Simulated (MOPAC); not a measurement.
C2H3Cl2FGe: energy and gradient calculation

The run: energy and gradient calculation of C2H3Cl2FGe. Method and program: PM6, closed shell (MOPAC 23.2.5).

The geometry: force field.

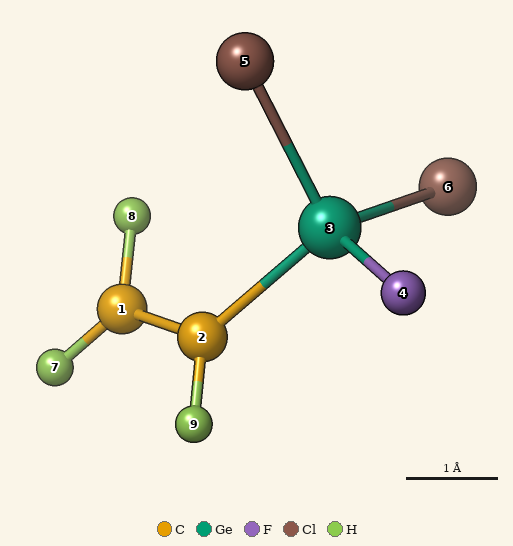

Figure 1. The structure (ball-and-stick view, seen at a tilt; atoms are numbered from 1 in the order of the input). Sticks mark near contacts.

**Input (calc.mop)**
```
PM6 1SCF BONDS GRADIENTS DISP AUX(PRECISION=6) THREADS=1
C2H3Cl2FGe, PM6

C      1.356900 1    -0.440100 1     0.803400 1
C      0.220800 1    -0.809900 1     0.134400 1
Ge    -1.047000 1     0.462800 1    -0.625000 1
F     -2.249500 1    -0.387700 1    -1.408300 1
Cl     0.012400 1     1.700500 1    -2.072800 1
Cl    -1.819600 1     1.717000 1     0.969600 1
H      2.026600 1    -1.118100 1     1.212000 1
H      1.551500 1     0.680400 1     0.910800 1
H      0.036300 1    -1.851300 1     0.058900 1
```

Machine: 1 thread of Arm Neoverse N1, 98 GiB of memory available, shared host.

Launched with:
```bash
mopac calc.mop
```

**Log**
```
MOPAC v23.2.5
PM6 CALCULATION RESULTS

 *  PM6        - The PM6 Hamiltonian to be used
 *  1SCF       - DO 1 SCF AND THEN STOP
 *  THREADS=1  - MULTI-THREADING NOT USED
 *  AUX        - OUTPUT AUXILIARY INFORMATION
 *  GRADIENTS  - ALL GRADIENTS TO BE PRINTED
 *  DISP       - PRINT DISPERSION AND HYDROGEN BOND ENERGIES
 *  BONDS      - FINAL BOND-ORDER MATRIX TO BE PRINTED
PM6 1SCF BONDS GRADIENTS DISP AUX(PRECISION=6) THREADS=1
 C2H3Cl2FGe, PM6

   ATOM   CHEMICAL          X               Y               Z
  NUMBER   SYMBOL      (ANGSTROMS)     (ANGSTROMS)     (ANGSTROMS)

     1       C          1.35690000  *  -0.44010000  *   0.80340000  *
     2       C          0.22080000  *  -0.80990000  *   0.13440000  *
     3      Ge         -1.04700000  *   0.46280000  *  -0.62500000  *
     4       F         -2.24950000  *  -0.38770000  *  -1.40830000  *
     5      Cl          0.01240000  *   1.70050000  *  -2.07280000  *
     6      Cl         -1.81960000  *   1.71700000  *   0.96960000  *
     7       H          2.02660000  *  -1.11810000  *   1.21200000  *
     8       H          1.55150000  *   0.68040000  *   0.91080000  *
     9       H          0.03630000  *  -1.85130000  *   0.05890000  *

          CARTESIAN COORDINATES

    NO.       ATOM           X           Y           Z

     1         C          1.3569     -0.4401      0.8034
     2         C          0.2208     -0.8099      0.1344
     3        Ge         -1.0470      0.4628     -0.6250
     4         F         -2.2495     -0.3877     -1.4083
     5        Cl          0.0124      1.7005     -2.0728
     6        Cl         -1.8196      1.7170      0.9696
     7         H          2.0266     -1.1181      1.2120
     8         H          1.5515      0.6804      0.9108
     9         H          0.0363     -1.8513      0.0589

           Empirical Formula: C2 H3 Ge F Cl2  =     9 atoms

      MOLECULAR POINT GROUP   :   Cs

      RHF CALCULATION, NO. OF DOUBLY OCCUPIED LEVELS = 18

 -------------------------------------------------------------------------------
 PM6 1SCF BONDS GRADIENTS DISP AUX(PRECISION=6) THREADS=1
 C2H3Cl2FGe, PM6

     1SCF WAS SPECIFIED, SO BFGS WAS NOT USED
     SCF FIELD WAS ACHIEVED

                              PM6 CALCULATION

          FINAL HEAT OF FORMATION =       -111.84577 KCAL/MOL =    -467.96271 KJ/MOL

          TOTAL ENERGY            =     -31096.14792 KCAL/MOL = ELECTRONIC ENERGY + CORE-CORE REPULSION
          ENERGY OF ATOMS         =      30984.30215 KCAL/MOL
                              SUM =       -111.84577 KCAL/MOL
          DISPERSION ENERGY       =          0.00000 KCAL/MOL
                              SUM =       -111.84577 KCAL/MOL = FINAL HEAT OF FORMATION

          TOTAL ENERGY            =      -1348.45660 EV
          ELECTRONIC ENERGY       =      -3876.73554 EV
          CORE-CORE REPULSION     =       2528.27894 EV
          COSMO AREA              =        151.83 SQUARE ANGSTROMS
          COSMO VOLUME            =        149.52 CUBIC ANGSTROMS

          GRADIENT NORM           =        143.02175          =       47.67392 PER ATOM
          IONIZATION POTENTIAL    =         11.233247 EV
          HOMO LUMO ENERGIES (EV) =        -11.233 -1.465
          NO. OF FILLED LEVELS    =         18
          MOLECULAR WEIGHT        =        189.5401         POINT GROUP:  Cs

          MOLECULAR DIMENSIONS (Angstroms)

            Atom       Atom       Distance
            H     7    F     4     5.06799
            H     9   Cl     5     3.80649
           Cl     6   Cl     5     3.13621

          SCF CALCULATIONS        =          1

          WALL-CLOCK TIME         =      0.020 SECONDS
          COMPUTATION TIME        =      0.019 SECONDS

          LARGEST ATOMIC GRADIENTS

          Atom     Label                     Cartesian Gradients           Cartesian Coordinates       |Gradient|
                                           X          Y          Z        X          Y          Z

             1       C                  71.956    -43.399     42.625    1.35690   -0.44010    0.80340     94.223
             3      Ge                 -59.535      1.206    -32.532   -1.04700    0.46280   -0.62500     67.855
             2       C                 -34.199    -43.700    -22.402    0.22080   -0.80990    0.13440     59.842
             8       H                  -5.319     31.646     -2.665    1.55150    0.68040    0.91080     32.200
             7       H                 -17.429     11.865    -10.269    2.02660   -1.11810    1.21200     23.452
             4       F                  19.487      4.933     11.300   -2.24950   -0.38770   -1.40830     23.060
             9       H                  12.973     15.663      8.489    0.03630   -1.85130    0.05890     22.038
             5      Cl                  13.676     10.972    -10.422    0.01240    1.70050   -2.07280     20.398
             6      Cl                  -1.610     10.813     15.876   -1.81960    1.71700    0.96960     19.277

       FINAL  POINT  AND  DERIVATIVES

   PARAMETER     ATOM    TYPE            VALUE        GRADIENT
      1          1  C    CARTESIAN X     1.356900     71.955853  KCAL/ANGSTROM
      2          1  C    CARTESIAN Y    -0.440100    -43.398962  KCAL/ANGSTROM
      3          1  C    CARTESIAN Z     0.803400     42.624767  KCAL/ANGSTROM
      4          2  C    CARTESIAN X     0.220800    -34.198815  KCAL/ANGSTROM
      5          2  C    CARTESIAN Y    -0.809900    -43.699965  KCAL/ANGSTROM
      6          2  C    CARTESIAN Z     0.134400    -22.402010  KCAL/ANGSTROM
      7          3 Ge    CARTESIAN X    -1.047000    -59.535344  KCAL/ANGSTROM
      8          3 Ge    CARTESIAN Y     0.462800      1.206226  KCAL/ANGSTROM
      9          3 Ge    CARTESIAN Z    -0.625000    -32.531935  KCAL/ANGSTROM
     10          4  F    CARTESIAN X    -2.249500     19.486632  KCAL/ANGSTROM
     11          4  F    CARTESIAN Y    -0.387700      4.933094  KCAL/ANGSTROM
     12          4  F    CARTESIAN Z    -1.408300     11.299542  KCAL/ANGSTROM
     13          5 Cl    CARTESIAN X     0.012400     13.676287  KCAL/ANGSTROM
     14          5 Cl    CARTESIAN Y     1.700500     10.972428  KCAL/ANGSTROM
     15          5 Cl    CARTESIAN Z    -2.072800    -10.422373  KCAL/ANGSTROM
     16          6 Cl    CARTESIAN X    -1.819600     -1.610280  KCAL/ANGSTROM
     17          6 Cl    CARTESIAN Y     1.717000     10.813460  KCAL/ANGSTROM
     18          6 Cl    CARTESIAN Z     0.969600     15.876384  KCAL/ANGSTROM
     19          7  H    CARTESIAN X     2.026600    -17.428580  KCAL/ANGSTROM
     20          7  H    CARTESIAN Y    -1.118100     11.865035  KCAL/ANGSTROM
     21          7  H    CARTESIAN Z     1.212000    -10.268691  KCAL/ANGSTROM
     22          8  H    CARTESIAN X     1.551500     -5.318633  KCAL/ANGSTROM
     23          8  H    CARTESIAN Y     0.680400     31.646032  KCAL/ANGSTROM
     24          8  H    CARTESIAN Z     0.910800     -2.664508  KCAL/ANGSTROM
     25          9  H    CARTESIAN X     0.036300     12.972881  KCAL/ANGSTROM
     26          9  H    CARTESIAN Y    -1.851300     15.662652  KCAL/ANGSTROM
     27          9  H    CARTESIAN Z     0.058900      8.488824  KCAL/ANGSTROM

   ATOM   CHEMICAL          X               Y               Z
  NUMBER   SYMBOL      (ANGSTROMS)     (ANGSTROMS)     (ANGSTROMS)

     1       C          1.35690000  *  -0.44010000  *   0.80340000  *
     2       C          0.22080000  *  -0.80990000  *   0.13440000  *
     3      Ge         -1.04700000  *   0.46280000  *  -0.62500000  *
     4       F         -2.24950000  *  -0.38770000  *  -1.40830000  *
     5      Cl          0.01240000  *   1.70050000  *  -2.07280000  *
     6      Cl         -1.81960000  *   1.71700000  *   0.96960000  *
     7       H          2.02660000  *  -1.11810000  *   1.21200000  *
     8       H          1.55150000  *   0.68040000  *   0.91080000  *
     9       H          0.03630000  *  -1.85130000  *   0.05890000  *

                             CARTESIAN COORDINATES

   1    C        1.356900000    -0.440100000     0.803400000
   2    C        0.220800000    -0.809900000     0.134400000
   3   Ge       -1.047000000     0.462800000    -0.625000000
   4    F       -2.249500000    -0.387700000    -1.408300000
   5   Cl        0.012400000     1.700500000    -2.072800000
   6   Cl       -1.819600000     1.717000000     0.969600000
   7    H        2.026600000    -1.118100000     1.212000000
   8    H        1.551500000     0.680400000     0.910800000
   9    H        0.036300000    -1.851300000     0.058900000

           Empirical Formula: C2 H3 Ge F Cl2  =     9 atoms

      MOLECULAR POINT GROUP   :   Cs

                  EIGENVALUES
 -39.93339 -27.26902 -26.89935 -26.74761 -21.05168 -18.88592 -16.57588 -16.17624
 -16.06850 -14.43822 -14.27117 -13.62130 -12.58666 -11.82646 -11.73231 -11.59628
 -11.30386 -11.23325  -1.46458  -0.86138   0.22682   0.29546   0.82866   4.44808
   4.91449   5.56054   5.84279  89.65503  89.80776  89.85954  90.34667  90.51138
  90.65191  90.84548  90.85106  91.29337  91.29833

              NET ATOMIC CHARGES AND DIPOLE CONTRIBUTIONS

  ATOM NO.   TYPE          CHARGE      No. of ELECS.   s-Pop       p-Pop       d-Pop
    1          C          -0.185428        4.1854     1.13567     3.04976
    2          C          -0.411215        4.4112     1.15873     3.25249
    3         Ge           1.198881        2.8011     1.11421     1.68691
    4          F          -0.423706        7.4237     1.95749     5.46622
    5         Cl          -0.333038        7.3330     1.99728     5.33271     0.00304
    6         Cl          -0.326314        7.3263     1.99725     5.32602     0.00305
    7          H           0.149149        0.8509     0.85085
    8          H           0.154835        0.8452     0.84516
    9          H           0.176836        0.8232     0.82316
 DIPOLE           X         Y         Z       TOTAL
 POINT-CHG.     2.373    -1.833     1.678     3.436
 HYBRID        -0.324     0.177    -0.185     0.413
 SUM            2.049    -1.656     1.492     3.028

          ATOMIC ORBITAL ELECTRON POPULATIONS

     Atom    s        px        py        pz      x^2-y^2     xz        z^2       yz        xy
    1  C   1.13567   0.99120   1.12210   0.93645
    2  C   1.15873   1.05142   1.13380   1.06727
    3 Ge   1.11421   0.54897   0.57630   0.56164
    4  F   1.95749   1.75510   1.83962   1.87150
    5 Cl   1.99728   1.81875   1.79122   1.72274   0.00021   0.00081   0.00034   0.00109   0.00060
    6 Cl   1.99725   1.90648   1.78089   1.63865   0.00022   0.00063   0.00049   0.00124   0.00047
    7  H   0.85085
    8  H   0.84516
    9  H   0.82316

          BONDING CONTRIBUTION OF EACH M.O.

  0.2050  1.6324  0.3905  0.0614  1.7658  1.5918  1.8068  0.4313  0.4436  1.3651
  1.7474  1.2447  1.0958  0.1707  0.1384  0.1767  1.8813  0.8830 -2.2828 -1.7118
 -1.6294 -1.7965 -1.7698 -1.9440 -1.9781 -1.9520 -1.9487 -0.0066 -0.0041 -0.0013
 -0.0040 -0.0008 -0.0011 -0.0002 -0.0002 -0.0001 -0.0002

            (VALENCIES)   BOND ORDERS

     1  C     (3.943)     2  C 1.979     8  H 0.966     7  H 0.965     3 Ge 0.014

     2  C     (3.936)     1  C 1.979     9  H 0.951     3 Ge 0.895     6 Cl 0.038     5 Cl 0.036     4  F 0.036

     3 Ge     (3.380)     2  C 0.895     6 Cl 0.845     5 Cl 0.840     4  F 0.771     1  C 0.014

     4  F     (0.896)     3 Ge 0.771     5 Cl 0.042     6 Cl 0.041     2  C 0.036

     5 Cl     (0.974)     3 Ge 0.840     6 Cl 0.045     4  F 0.042     2  C 0.036

     6 Cl     (0.980)     3 Ge 0.845     5 Cl 0.045     4  F 0.041     2  C 0.038

     7  H     (0.978)     1  C 0.965

     8  H     (0.976)     1  C 0.966

     9  H     (0.969)     2  C 0.951

 *                    *
 * JOB ENDED NORMALLY *
 *                    *

 TOTAL JOB TIME:             0.03 SECONDS

 == MOPAC DONE ==
```

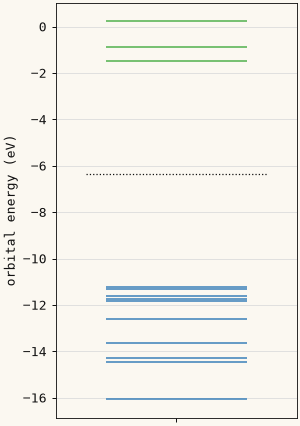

Figure 2. Orbital energies near the frontier; the dotted line parts filled from empty levels, and levels within 0.02 eV of each other stand side by side. Highest filled −11.23 eV, lowest empty −1.46 eV, 9.77 eV apart.

**Key numbers**

- outcome: converged
- total energy: −49.554866 hartree
- dispersion energy: 0.000000 hartree
- heat of formation: −111.85 kcal/mol
- basis functions: 37
- largest force: 4.086 eV/Å
- HOMO: −11.23 eV
- LUMO: −1.47 eV
- dipole moment: 3.03 D
- peak memory: 0.072 GiB

**Remarks**

MOPAC's energies along a path are heats of formation.
